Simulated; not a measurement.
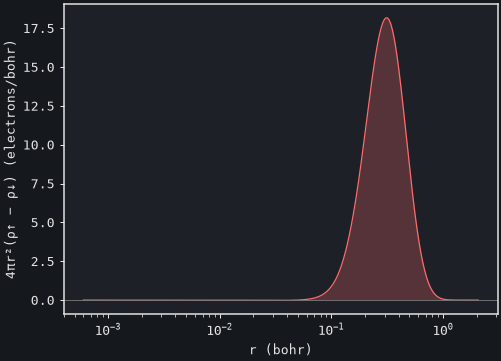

System: the Po³⁰⁺ ion, configuration [Kr] 4d10 4f8 (high spin). The calculation used the in-house radial solver at this level: scalar-relativistic Kohn-Sham, SCAN, spin-polarised, spherical densities, finite nucleus.

The plot shows the radial spin density.

Read the plot.

The curve integrates to 6 unpaired electrons, held by 4f (+6). Its largest value, 18.2 electrons/bohr, lies near r = 0.31 bohr. Regions of the opposite sign are negligible.

Cost: the run behind this took 0.19 s of wall time on one thread (processor not recorded).
